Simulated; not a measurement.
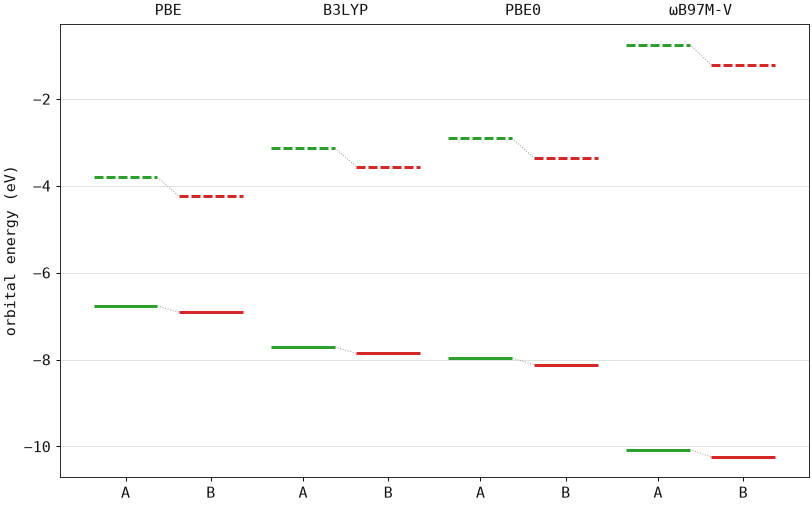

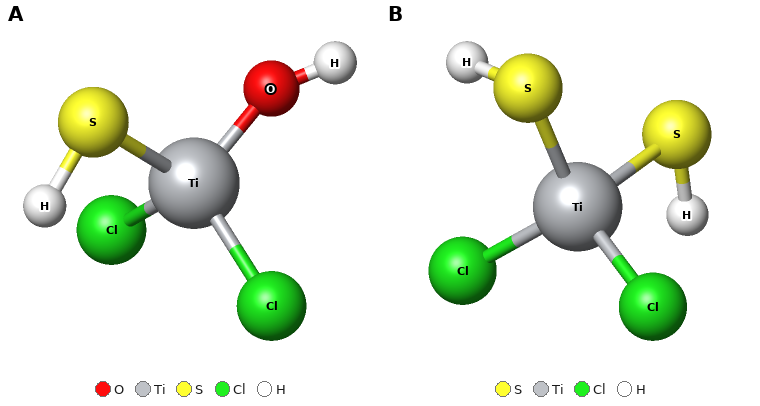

One change: A, TiH₂SOCl₂ (SMILES [OH][Ti]([SH])([Cl])[Cl]), becomes B, TiH₂S₂Cl₂ (SMILES [SH][Ti]([SH])([Cl])[Cl]). OH on Ti is replaced by SH. HOMO (solid) and LUMO (dashed) computed in def2-TZVPP at PBE0-D4/def2-TZVP geometries, both minima by their frequencies, gas phase.

> What does the change do to HOMO and LUMO?

PBE: the HOMO falls by 0.15 eV, the LUMO falls by 0.43 eV, and the separation goes from 2.96 to 2.67 eV. B3LYP: the HOMO falls by 0.14 eV, the LUMO falls by 0.42 eV, and the separation goes from 4.58 to 4.29 eV. PBE0: the HOMO falls by 0.15 eV, the LUMO falls by 0.45 eV, and the separation goes from 5.06 to 4.76 eV. ωB97M-V: the HOMO falls by 0.17 eV, the LUMO falls by 0.47 eV, and the separation goes from 9.32 to 9.02 eV.

> Do the functionals agree on the effect?

They agree on the direction for both levels; the HOMO shift lies between −0.17 and −0.14 eV and the LUMO shift between −0.47 and −0.42 eV, while the separations themselves differ by up to 6.4 eV between functionals.
